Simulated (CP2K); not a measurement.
**BBrCl2 (bromodichloroborane): B3LYP/6-31G(d) (spherical functions)**

Aim: the vertical singlet–triplet gap of BBrCl2 (bromodichloroborane) at B3LYP/6-31G* (spherical functions), from 2 runs. 

Program for the calculation: CP2K 2026.2.

3 further runs of the same task are left out: 2 that didn't finish, 1 set aside as unsound or not needed.

### Step 1. The structure to begin with

BBrCl2 has 4 atoms, charge 0, and is taken as a singlet. SMILES: `ClB(Cl)Br`. Geometry: relaxed at PBE0-D4/def2-TZVP.

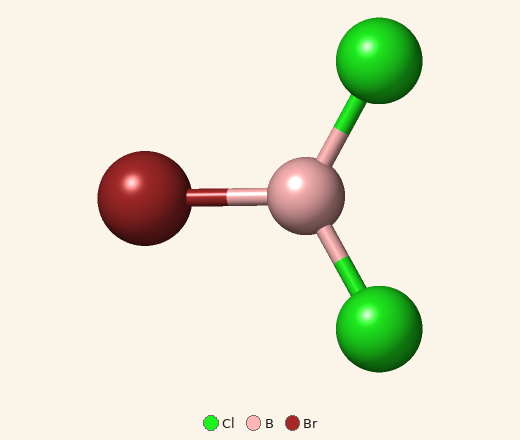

Viewed from a chosen angle; chlorine green, boron pink, bromine red.

### Step 2. The energy at B3LYP/6-31G(d) (spherical functions)

job.inp reads:

```
&GLOBAL
  PROJECT job
  RUN_TYPE ENERGY
  PRINT_LEVEL MEDIUM
&END GLOBAL

&FORCE_EVAL
  METHOD QS
  &DFT
    BASIS_SET_FILE_NAME ./6_31gs.basis
    POTENTIAL_FILE_NAME POTENTIAL
    CHARGE 0
    MULTIPLICITY 1
    &QS
      METHOD GAPW
      EPS_DEFAULT 1.0E-10
    &END QS
    &MGRID
      CUTOFF 280
      REL_CUTOFF 50
      NGRIDS 4
    &END MGRID
    &POISSON
      PERIODIC NONE
      POISSON_SOLVER MULTIPOLE
    &END POISSON
    &SCF
      SCF_GUESS ATOMIC
      EPS_SCF 1.0E-06
      MAX_SCF 50
      &OT ON
        MINIMIZER DIIS
        PRECONDITIONER FULL_ALL
      &END OT
      &OUTER_SCF
        EPS_SCF 1.0E-06
        MAX_SCF 10
      &END OUTER_SCF
    &END SCF
    &XC
      &XC_FUNCTIONAL
        &HYB_GGA_XC_B3LYP
        &END HYB_GGA_XC_B3LYP
      &END XC_FUNCTIONAL
      &HF
        FRACTION 0.2
        &SCREENING
          EPS_SCHWARZ 1.0E-10
          SCREEN_ON_INITIAL_P F
        &END SCREENING
        &INTERACTION_POTENTIAL
          POTENTIAL_TYPE COULOMB
        &END INTERACTION_POTENTIAL
        &MEMORY
          MAX_MEMORY 1050
        &END MEMORY
      &END HF
    &END XC
    &PRINT
      &MOMENTS
        PERIODIC F
        REFERENCE COM
        MAX_MOMENT 1
      &END MOMENTS
      &MO_CUBES
        NLUMO 1
        NHOMO -1
        WRITE_CUBE F
      &END MO_CUBES
      &LOWDIN ON
      &END LOWDIN
      &HIRSHFELD OFF
      &END HIRSHFELD
    &END PRINT
  &END DFT
  &SUBSYS
    &CELL
      ABC [angstrom] 8.6 9.7 9.7
      PERIODIC NONE
    &END CELL
    &COORD
      Cl     0.582100     0.666000     1.510800
      B      0.037200    -0.038100     0.022100
      Cl     0.444300    -1.679200    -0.365600
      Br    -1.008100     0.991100    -1.187600
    &END COORD
    &TOPOLOGY
      &CENTER_COORDINATES
      &END CENTER_COORDINATES
    &END TOPOLOGY
    &KIND Cl
      BASIS_SET 6-31Gs
      POTENTIAL ALL
      LEBEDEV_GRID 194
      RADIAL_GRID 100
    &END KIND
    &KIND B
      BASIS_SET 6-31Gs
      POTENTIAL ALL
      LEBEDEV_GRID 194
      RADIAL_GRID 100
    &END KIND
    &KIND Br
      BASIS_SET 6-31Gs
      POTENTIAL ALL
      LEBEDEV_GRID 194
      RADIAL_GRID 100
    &END KIND
  &END SUBSYS
&END FORCE_EVAL
```

The run is started by

```
$ OMP_NUM_THREADS=1 cp2k.psmp -i job.inp -o job.out
```

Standard output:

```text
CP2K| version string:                                       CP2K version 2026.2
[...]
 GLOBAL| Method name                                                        CP2K
[...]
 GLOBAL| Run type                                                         ENERGY
[...]
 DFT| Spin restricted Kohn-Sham (RKS) calculation                            RKS
 DFT| Multiplicity                                                             1
[...]
 DFT| Charge                                                                   0
[...]
 FUNCTIONAL| HYB_GGA_XC_B3LYP:
[...]
 QS| Method:                                                                GAPW
[...]
 QS| Density cutoff [a.u.]:                                                140.0
[...]
 QS| Relative density cutoff [a.u.]:                                        25.0
[...]
                             - Atoms:                                          4
[...]
                             - Spherical basis functions:                     82
[...]
 Number of electrons:                                                         74
[...]
     1 OT DIIS     0.15E+00    9.4     0.51949014     -3430.5280585671 -3.43E+03
[...]
     7 OT DIIS     0.15E+00    1.4     0.00000081     -3519.2263020188 -1.19E-08
  *** SCF run converged in     7 steps ***
[...]
  Overlap energy of the core charge distribution:               0.00000485890783
  Self energy of the core charge distribution:              -1105.06943044822697
  Core Hamiltonian energy:                                  -2612.43100360876542
  Hartree energy:                                             128.72617791026491
  Exchange-correlation energy:                                -15.23798148722114
  Hartree-Fock Exchange energy:                               -29.72452338738787
[...]
                     Mulliken Population Analysis
 #  Atom  Element  Kind  Atomic population                           Net charge
       1     Cl       1         17.029250                             -0.029250
       2     B        2          4.897788                              0.102212
       3     Cl       1         17.028696                             -0.028696
       4     Br       3         35.044266                             -0.044266
 # Total charge                             74.000000                 -0.000000
[...]
  Dipole moment [Debye]
    X=  0.8485329E-02 Y= -0.1389295E-01 Z=  0.9916065E-02  Total=      0.0190616
[...]
 HOMO - LUMO gap [eV] :    6.414346
 ENERGY| Total FORCE_EVAL ( QS ) energy [hartree]          -3519.226302018833849
[...]
```

Wall time 91 s (1 thread of Arm Neoverse V1, shared host); peak memory 0.52 GiB.

### Step 3. The triplet

qs.inp reads:

```
&FORCE_EVAL
   METHOD QS
   &DFT
      BASIS_SET_FILE_NAME ./6_31gs.basis
      POTENTIAL_FILE_NAME POTENTIAL
      CHARGE 0
      MULTIPLICITY 3
      UKS T
      &QS
         METHOD GAPW
         EPS_DEFAULT 1.0E-10
      &END QS
      ! plane-wave cutoff in Ry
      &MGRID
         CUTOFF 280
         REL_CUTOFF 50
         NGRIDS 4
      &END MGRID
      &POISSON
         PERIODIC NONE
         POISSON_SOLVER MULTIPOLE
      &END POISSON
      ! self-consistent field
      &SCF
         SCF_GUESS ATOMIC
         EPS_SCF 1.0E-06
         MAX_SCF 30
         &OT ON
            MINIMIZER CG
            PRECONDITIONER FULL_ALL
         &END OT
         &OUTER_SCF
            EPS_SCF 1.0E-06
            MAX_SCF 8
         &END OUTER_SCF
      &END SCF
      ! exchange and correlation
      &XC
         &XC_FUNCTIONAL
            &HYB_GGA_XC_B3LYP
            &END HYB_GGA_XC_B3LYP
         &END XC_FUNCTIONAL
         &HF
            FRACTION 0.2
            &SCREENING
               EPS_SCHWARZ 1.0E-10
               SCREEN_ON_INITIAL_P F
            &END SCREENING
            &INTERACTION_POTENTIAL
               POTENTIAL_TYPE COULOMB
            &END INTERACTION_POTENTIAL
            &MEMORY
               MAX_MEMORY 1050
            &END MEMORY
         &END HF
      &END XC
      &PRINT
         &MOMENTS
            PERIODIC F
            REFERENCE COM
            MAX_MOMENT 1
         &END MOMENTS
         &MO_CUBES
            NLUMO 1
            NHOMO -1
            WRITE_CUBE F
         &END MO_CUBES
         &LOWDIN ON
         &END LOWDIN
         &HIRSHFELD OFF
         &END HIRSHFELD
         &MO_MOLDEN ON
            NDIGITS 8
            NLUMO 1
         &END MO_MOLDEN
      &END PRINT
   &END DFT
   ! atoms, cell and kinds
   &SUBSYS
      &CELL
         ABC [angstrom] 8.6 9.7 9.7
         PERIODIC NONE
      &END CELL
      &COORD
         Cl     0.582100     0.666000     1.510800
         B      0.037200    -0.038100     0.022100
         Cl     0.444300    -1.679200    -0.365600
         Br    -1.008100     0.991100    -1.187600
      &END COORD
      &TOPOLOGY
         &CENTER_COORDINATES
         &END CENTER_COORDINATES
      &END TOPOLOGY
      &KIND Cl
         BASIS_SET 6-31Gs
         POTENTIAL ALL
         LEBEDEV_GRID 194
         RADIAL_GRID 100
      &END KIND
      &KIND B
         BASIS_SET 6-31Gs
         POTENTIAL ALL
         LEBEDEV_GRID 194
         RADIAL_GRID 100
      &END KIND
      &KIND Br
         BASIS_SET 6-31Gs
         POTENTIAL ALL
         LEBEDEV_GRID 194
         RADIAL_GRID 100
      &END KIND
   &END SUBSYS
&END FORCE_EVAL

&GLOBAL
   PROJECT qs
   RUN_TYPE ENERGY
   PRINT_LEVEL MEDIUM
&END GLOBAL
```

The run is started by

```
$ OMP_NUM_THREADS=1 cp2k.psmp -i qs.inp -o qs.out
```

Standard output:

```text
CP2K| version string:                                       CP2K version 2026.2
[...]
 GLOBAL| Method name                                                        CP2K
[...]
 GLOBAL| Run type                                                         ENERGY
[...]
 DFT| Spin unrestricted (spin-polarized) Kohn-Sham calculation               UKS
 DFT| Multiplicity                                                             3
[...]
 DFT| Charge                                                                   0
[...]
 FUNCTIONAL| HYB_GGA_XC_B3LYP:
[...]
 QS| Method:                                                                GAPW
[...]
 QS| Density cutoff [a.u.]:                                                140.0
[...]
 QS| Relative density cutoff [a.u.]:                                        25.0
[...]
                             - Atoms:                                          4
[...]
                             - Spherical basis functions:                     82
[...]
 Number of electrons:                                                         38
[...]
     1 OT CG       0.15E+00   10.5     0.25380295     -3429.6907993090 -3.43E+03
[...]
    30 OT CG       0.23E+00    2.6     0.00000100     -3519.0379232643 -9.31E-09
  *** SCF run converged in    30 steps ***
[...]
  Overlap energy of the core charge distribution:               0.00000485890783
  Self energy of the core charge distribution:              -1105.06943044822697
  Core Hamiltonian energy:                                  -2612.25797811739676
  Hartree energy:                                             128.71538369494874
  Exchange-correlation energy:                                -15.22629743042570
  Hartree-Fock Exchange energy:                               -29.71204921304803
[...]
                     Mulliken Population Analysis
 #  Atom  Element  Kind  Atomic population (alpha,beta) Net charge  Spin moment
       1     Cl       1         8.640566     8.338688     0.020746     0.301879
       2     B        2         3.032433     2.139496    -0.171929     0.892937
       3     Cl       1         8.640645     8.339099     0.020255     0.301546
       4     Br       3        17.686355    17.182717     0.130928     0.503639
 # Total charge and spin       38.000000    36.000000     0.000000     2.000000
[...]
  Dipole moment [Debye]
    X= -0.6045784E+00 Y=  0.5937328E+00 Z= -0.6927374E+00  Total=      1.0944947
[...]
 HOMO - LUMO gap [eV] :    1.785776
 ENERGY| Total FORCE_EVAL ( QS ) energy [hartree]          -3519.037923264312212
[...]
```

It took 4 min on 1 thread of Arm Neoverse V1, shared host; peak memory 0.62 GiB.

### Step 4. Summary of results

Level: B3LYP/6-31G* (spherical functions).

| quantity | value |
| --- | --- |
| singlet: total energy | -3519.22630 Eh |
| singlet: dipole moment | 0.02 D |
| singlet: HOMO energy | -8.26 eV |
| singlet: LUMO energy | -1.85 eV |
| singlet: HOMO–LUMO gap | 6.41 eV |
| triplet: total energy | -3519.03792 Eh |
| triplet: dipole moment | 1.09 D |
| triplet: HOMO energy (highest over α and β) | -3.25 eV |
| triplet: ⟨S²⟩ | 2.006 |
| vertical energy of the triplet above the singlet | 5.126 eV |

At this shape the triplet lies 5.13 eV (118 kcal/mol) above the singlet.
